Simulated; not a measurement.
# Nudged elastic band of BH₃ClOF

BH₃ClOF, computed with RKS PBE/def2-SVP.

It belongs to a series of runs on one base structure; here: band between the two ends.

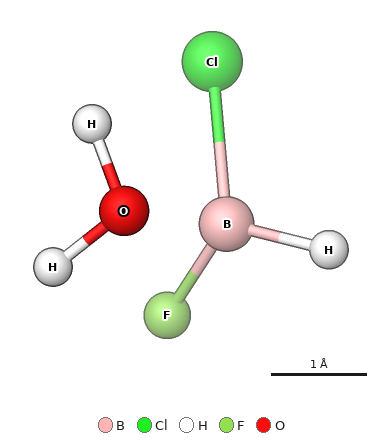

The starting structure (ball-and-stick view, seen at a tilt).

Key numbers

- outcome: converged
- highest image above the start: 0.492 eV
- highest image above the end: 0.686 eV
- hardware: 1 thread of AMD EPYC (Zen 5), 32 GiB of memory available, shared host
- wall time: 62 s
- peak memory: 0.17 GiB

Notes

Whether the highest image is a saddle point, and of what order, was not checked.

Input file
```yaml
crystal:
  periodic: [false, false, false]
  atoms:
    - { symbol: B, position_ang: [0.052403, -0.075314, 0.148738] }
    - { symbol: Cl, position_ang: [-0.071641, 0.537815, 1.892136] }
    - { symbol: H, position_ang: [1.075734, 0.219096, -0.436123] }
    - { symbol: F, position_ang: [-1.12327, -0.0164, -0.546693] }
    - { symbol: O, position_ang: [0.183631, -1.77363, 0.445296] }
    - { symbol: H, position_ang: [-0.659685, -2.137805, 0.094758] }
    - { symbol: H, position_ang: [0.079729, -1.783361, 1.427588] }
basis:
  gaussian: { orbitals: def2-SVP }
hamiltonian:
  xc: pbe
neb:
  order_check: false
  images: 5
  f_tol: 0.03
  max_iterations: 60
  final_atoms:
    - { symbol: B, position_ang: [-0.09686245, -0.36950115, -0.66481517] }
    - { symbol: Cl, position_ang: [0.61146708, -0.52231688, 3.36776425] }
    - { symbol: H, position_ang: [0.5973861, 0.60636691, -0.49632655] }
    - { symbol: F, position_ang: [-0.68707079, -0.6014864, -1.84129262] }
    - { symbol: O, position_ang: [-0.2795474, -1.24624924, 0.36373037] }
    - { symbol: H, position_ang: [-0.85986117, -1.99863056, 0.13195666] }
    - { symbol: H, position_ang: [0.25138963, -0.89778169, 2.16468306] }
  initial_path:
    images:
      - { positions_ang: [[0.052403, -0.075314, 0.148738], [-0.071641, 0.537815, 1.892136], [1.075734, 0.219096, -0.436123], [-1.12327, -0.0164, -0.546693], [0.183631, -1.77363, 0.445296], [-0.659685, -2.137805, 0.094758], [0.079729, -1.783361, 1.427588]] }
      - { positions_ang: [[0.03590631, -0.05097654, 0.09804151], [-0.0484122, 0.36137335, 1.99696294], [1.0620617, 0.14339443, -0.48943518], [-1.12842213, -0.01173891, -0.58642029], [0.14535395, -1.72276591, 0.47816599], [-0.59910176, -2.1609206, 0.03962367], [0.06951513, -1.58796482, 1.48876136]] }
      - { positions_ang: [[0.01940963, -0.02663909, 0.04734502], [-0.0251834, 0.1849317, 2.10178988], [1.04838939, 0.06769285, -0.54274736], [-1.13357425, -0.00707781, -0.62614759], [0.1070769, -1.67190182, 0.51103598], [-0.53851852, -2.18403619, -0.01551065], [0.05930125, -1.39256864, 1.54993472]] }
      - { positions_ang: [[0.00291294, -0.00230163, -0.00335147], [-0.00195461, 0.00849005, 2.20661682], [1.03471709, -0.00800872, -0.59605955], [-1.13872638, -0.00241672, -0.66587488], [0.06879984, -1.62103773, 0.54390597], [-0.47793527, -2.20715179, -0.07064498], [0.04908738, -1.19717246, 1.61110808]] }
      - { positions_ang: [[-0.03034552, -0.12470147, -0.22383937], [0.20251929, -0.1684456, 2.59366597], [0.8889401, 0.19678316, -0.56281522], [-0.98817452, -0.20210661, -1.0576808], [-0.0473159, -1.49610823, 0.48384744], [-0.60524391, -2.13764471, -0.0031111], [0.11652146, -1.09737553, 1.79563308]] }
      - { positions_ang: [[-0.06360398, -0.24710131, -0.44432727], [0.40699318, -0.34538124, 2.98071511], [0.7431631, 0.40157504, -0.52957088], [-0.83762265, -0.4017965, -1.44948671], [-0.16343165, -1.37117873, 0.4237889], [-0.73255254, -2.06813764, 0.06442278], [0.18395555, -0.99757861, 1.98015807]] }
      - { positions_ang: [[-0.09686245, -0.36950115, -0.66481517], [0.61146708, -0.52231688, 3.36776425], [0.5973861, 0.60636691, -0.49632655], [-0.68707079, -0.6014864, -1.84129262], [-0.2795474, -1.24624924, 0.36373037], [-0.85986117, -1.99863056, 0.13195666], [0.25138963, -0.89778169, 2.16468306]] }
```

Command:
```bash
dft run input.yaml --threads 1 --pin off --max-ram 2048MiB --backend cpu --events-out ev --progress --plain --runs-dir out
```

What the program printed
```
Engine: dft, x86_64-unknown-linux-gnu
Functional definition: PBE
  parameter kappa = 0.804
  parameter beta = 0.06672455060314922
  exchange = pbe_x(kappa = kappa, mu = beta*pi^2/3)
  correlation = pbe_c(beta = beta)
814 factors; their error is unknown
mean field evaluation 1: about -17991.4223 eV, gradient 4.7e1 eV
mean field evaluation 2: about -17983.7693 eV, gradient 8.2e1 eV
mean field evaluation 4: about -17995.3414 eV, gradient 1.8e0 eV
mean field evaluation 8: about -17995.3149 eV, gradient 6.8e-2 eV
mean field -17995.31493929 eV, -661.3156263563 hartree, gradient 4.4e-5 eV, S^2 0.000000; 0 other end points of the search recorded, 0 dependent functions left out
the calculation of the forces begins
reference -17995.31496661 eV, -661.3156273603 hartree; 21, 21 occupied and 54, 54 virtual orbitals, 814 factors
814 factors; their error is unknown
mean field evaluation 16: about -17991.2575 eV, gradient 5.0e1 eV
mean field evaluation 32: about -17995.5089 eV, gradient 1.3e-5 eV
mean field -17995.50892294 eV, -661.3227551241 hartree, gradient 1.3e-5 eV, S^2 0.000000; 0 other end points of the search recorded, 0 dependent functions left out
[... from here on the field's lines of each further geometry are left out, up to the last ...]
NEB iter   1: max|band force component| = 7.289e0 eV/Å  barrier→ = 2.3279 eV  barrier← = 2.5218 eV  Δτ_max = 0.1943 Å  (175 SCF iters)
NEB iter   2: max|band force component| = 3.729e0 eV/Å  barrier→ = 1.2726 eV  barrier← = 1.4666 eV  Δτ_max = 0.1954 Å  (154 SCF iters)
NEB iter   3: max|band force component| = 2.713e0 eV/Å  barrier→ = 0.7162 eV  barrier← = 0.9102 eV  Δτ_max = 0.1960 Å  (154 SCF iters)
NEB iter   4: max|band force component| = 1.825e0 eV/Å  barrier→ = 0.8146 eV  barrier← = 1.0086 eV  Δτ_max = 0.1192 Å  (153 SCF iters)
NEB iter   5: max|band force component| = 1.610e0 eV/Å  barrier→ = 0.6997 eV  barrier← = 0.8937 eV  Δτ_max = 0.1023 Å  (135 SCF iters)
NEB iter   6: max|band force component| = 1.099e0 eV/Å  barrier→ = 0.4817 eV  barrier← = 0.6757 eV  Δτ_max = 0.1209 Å  (141 SCF iters)
NEB iter   7: max|band force component| = 8.503e-1 eV/Å  barrier→ = 0.3499 eV  barrier← = 0.5439 eV  Δτ_max = 0.0851 Å  (145 SCF iters)
NEB iter   8: max|band force component| = 7.194e-1 eV/Å  barrier→ = 0.3511 eV  barrier← = 0.5451 eV  Δτ_max = 0.0896 Å  (133 SCF iters)
NEB iter   9: max|band force component| = 6.363e-1 eV/Å  barrier→ = 0.3564 eV  barrier← = 0.5504 eV  CI = image 1  Δτ_max = 0.1220 Å  (133 SCF iters)
NEB iter  10: max|band force component| = 5.752e-1 eV/Å  barrier→ = 0.5285 eV  barrier← = 0.7225 eV  CI = image 1  Δτ_max = 0.0593 Å  (139 SCF iters)
NEB iter  11: max|band force component| = 3.948e-1 eV/Å  barrier→ = 0.5304 eV  barrier← = 0.7244 eV  CI = image 1  Δτ_max = 0.0545 Å  (132 SCF iters)
NEB iter  12: max|band force component| = 5.644e-1 eV/Å  barrier→ = 0.5067 eV  barrier← = 0.7007 eV  CI = image 1  Δτ_max = 0.0273 Å  (131 SCF iters)
NEB iter  13: max|band force component| = 1.527e-1 eV/Å  barrier→ = 0.5008 eV  barrier← = 0.6948 eV  CI = image 1  Δτ_max = 0.0428 Å  (129 SCF iters)
NEB iter  14: max|band force component| = 1.741e-1 eV/Å  barrier→ = 0.4950 eV  barrier← = 0.6890 eV  CI = image 1  Δτ_max = 0.0215 Å  (134 SCF iters)
NEB iter  15: max|band force component| = 1.119e-1 eV/Å  barrier→ = 0.4930 eV  barrier← = 0.6869 eV  CI = image 1  Δτ_max = 0.0121 Å  (123 SCF iters)
NEB iter  16: max|band force component| = 4.252e-2 eV/Å  barrier→ = 0.4923 eV  barrier← = 0.6863 eV  CI = image 1  Δτ_max = 0.0037 Å  (125 SCF iters)
the calculation of the forces begins
reference -17995.50507517 eV, -661.3226137210 hartree; 21, 21 occupied and 54, 54 virtual orbitals, 814 factors
814 factors; their error is unknown
mean field evaluation 768: about -17994.8227 eV, gradient 7.6e-4 eV
mean field -17994.82270810 eV, -661.2975371939 hartree, gradient 1.6e-5 eV, S^2 0.000000; 1 other end points of the search recorded, 0 dependent functions left out
the calculation of the forces begins
reference -17994.82273479 eV, -661.2975381745 hartree; 21, 21 occupied and 54, 54 virtual orbitals, 814 factors
NEB iter  17: max|band force component| = 1.896e-2 eV/Å  barrier→ = 0.4922 eV  barrier← = 0.6862 eV  CI = image 1  Δτ_max = 0.0000 Å  (234 SCF iters)
```

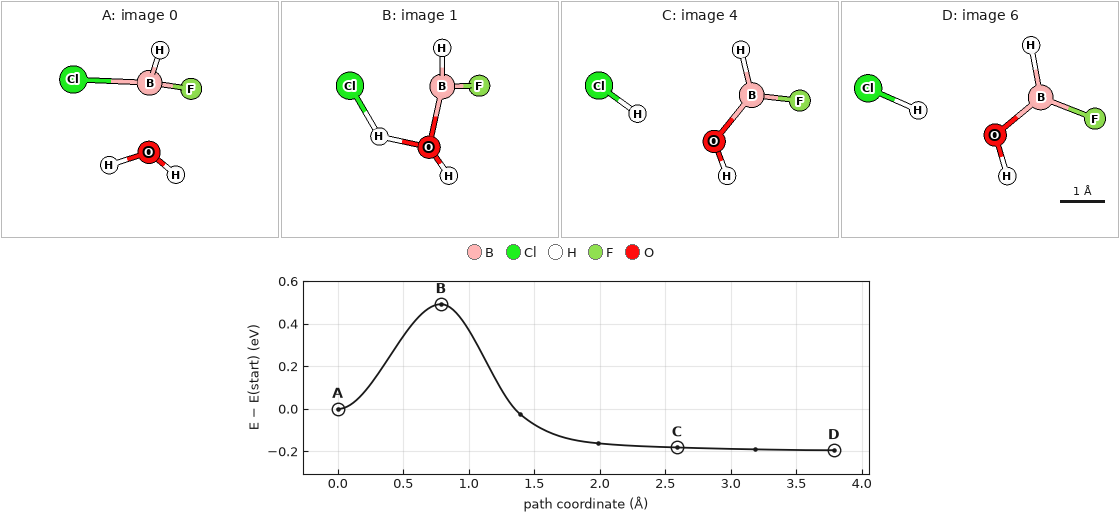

Images of the last band (counted from 0; ball-and-stick, seen at a tilt) above the energy along the path; the line is a cubic interpolation that uses the forces. The highest image is number 1, 0.492 eV above the start and 0.686 eV above the end (the climbing image); the end lies 0.194 eV below the start. The path is 3.79 Å long. The band converged in 17 iterations.

```
Total energy: -17994.82273479 eV, -661.2975381745 hartree
Atom 0 at     0.058169    -0.295658    -0.068190 Å, force     0.018940    -0.011955     0.015162 eV/Å
Atom 1 at    -0.050387     0.168163     2.124401 Å, force    -0.000919     0.002351    -0.001792 eV/Å
Atom 2 at     1.083267     0.238471    -0.416698 Å, force    -0.000923     0.003479    -0.002706 eV/Å
Atom 3 at    -1.121053     0.006854    -0.628834 Å, force    -0.016127     0.004265    -0.010804 eV/Å
Atom 4 at     0.163766    -1.735141     0.344027 Å, force     0.003513     0.004225    -0.010930 eV/Å
Atom 5 at    -0.692821    -2.178550     0.166458 Å, force    -0.002819     0.003326     0.004958 eV/Å
Atom 6 at     0.095960    -1.233737     1.504536 Å, force    -0.001666    -0.005691     0.006111 eV/Å
Dipole moment:    -0.141438    -0.516027    -0.101791 e Å
this run last wrote the band of iteration 17 to [file]
```

The last band as extended XYZ (Å, eV, eV/Å)
```
7
Properties=species:S:1:pos:R:3:forces:R:3 image=0 energy=-17995.31494
B     0.0524   -0.0753    0.1487    0.0176  -0.0191  -0.0114
Cl   -0.0716    0.5378    1.8921    0.0007   0.0027   0.0246
H     1.0757    0.2191   -0.4361   -0.0110  -0.0076  -0.0033
F    -1.1233   -0.0164   -0.5467   -0.0115  -0.0093  -0.0057
O     0.1836   -1.7736    0.4453   -0.0204  -0.0063   0.0262
H    -0.6597   -2.1378    0.0948    0.0157   0.0261  -0.0233
H     0.0797   -1.7834    1.4276    0.0088   0.0135  -0.0072
7
Properties=species:S:1:pos:R:3:forces:R:3 image=1 energy=-17994.82271
B     0.0582   -0.2957   -0.0682    0.0189  -0.0120   0.0152
Cl   -0.0504    0.1682    2.1244   -0.0009   0.0024  -0.0018
H     1.0833    0.2385   -0.4167   -0.0009   0.0035  -0.0027
F    -1.1211    0.0069   -0.6288   -0.0161   0.0043  -0.0108
O     0.1638   -1.7351    0.3440    0.0035   0.0042  -0.0109
H    -0.6928   -2.1785    0.1665   -0.0028   0.0033   0.0050
H     0.0960   -1.2337    1.5045   -0.0017  -0.0057   0.0061
7
Properties=species:S:1:pos:R:3:forces:R:3 image=2 energy=-17995.33744
B     0.0549   -0.4340   -0.3095    0.0061  -0.1358  -0.2381
Cl   -0.0494    0.1086    2.4412   -0.0037  -0.0502   0.3072
H     1.0532    0.2328   -0.4393   -0.0153  -0.0202  -0.0188
F    -1.1409    0.0164   -0.6976   -0.0083   0.0127  -0.0796
O     0.1634   -1.7391    0.1339   -0.0090  -0.0089  -0.2002
H    -0.7023   -2.1943    0.1157   -0.0190  -0.0123  -0.0462
H     0.1580   -1.0200    1.7814    0.0494   0.2147   0.2757
7
Properties=species:S:1:pos:R:3:forces:R:3 image=3 energy=-17995.47668
B     0.0223   -0.4433   -0.4714   -0.0010  -0.0065  -0.0192
Cl    0.0130   -0.0240    2.8519    0.0034  -0.0122   0.0426
H     1.0128    0.2459   -0.5403   -0.0042   0.0020  -0.0116
F    -1.1465   -0.0185   -0.9605   -0.0013  -0.0053  -0.0308
O     0.1086   -1.6825    0.0985   -0.0015   0.0042   0.0022
H    -0.7471   -2.1567    0.0801   -0.0062   0.0080  -0.0057
H     0.2740   -0.9505    1.9675    0.0108   0.0097   0.0225
7
Properties=species:S:1:pos:R:3:forces:R:3 image=4 energy=-17995.49612
B    -0.0194   -0.4116   -0.5655   -0.0005  -0.0005  -0.0028
Cl    0.1791   -0.2188    3.1165    0.0048  -0.0055   0.0090
H     0.9166    0.3533   -0.5532   -0.0023   0.0029  -0.0009
F    -1.0973   -0.1666   -1.3160    0.0016  -0.0050  -0.0128
O     0.0316   -1.5446    0.1942   -0.0022   0.0045   0.0037
H    -0.7770   -2.0890    0.1094   -0.0019   0.0032   0.0014
H     0.3033   -0.9524    2.0402    0.0004   0.0004   0.0023
7
Properties=species:S:1:pos:R:3:forces:R:3 image=5 energy=-17995.50505
B    -0.0621   -0.3885   -0.6243   -0.0062   0.0065   0.0001
Cl    0.3948   -0.3651    3.2811    0.0030  -0.0048  -0.0012
H     0.7670    0.4841   -0.5109    0.0000  -0.0001  -0.0008
F    -0.9412   -0.3762   -1.6301    0.0042  -0.0048  -0.0069
O    -0.0976   -1.4017    0.2883   -0.0008  -0.0009   0.0048
H    -0.8105   -2.0488    0.1158   -0.0007   0.0016  -0.0012
H     0.2864   -0.9335    2.1058    0.0005   0.0026   0.0054
7
Properties=species:S:1:pos:R:3:forces:R:3 image=6 energy=-17995.50892
B    -0.0969   -0.3695   -0.6648   -0.0092  -0.0032   0.0005
Cl    0.6115   -0.5223    3.3678   -0.0046  -0.0065  -0.0180
H     0.5974    0.6064   -0.4963   -0.0023  -0.0033  -0.0051
F    -0.6871   -0.6015   -1.8413    0.0141   0.0008   0.0245
O    -0.2795   -1.2462    0.3637   -0.0065   0.0050  -0.0244
H    -0.8599   -1.9986    0.1320    0.0037   0.0018   0.0063
H     0.2514   -0.8978    2.1647    0.0048   0.0055   0.0162
```
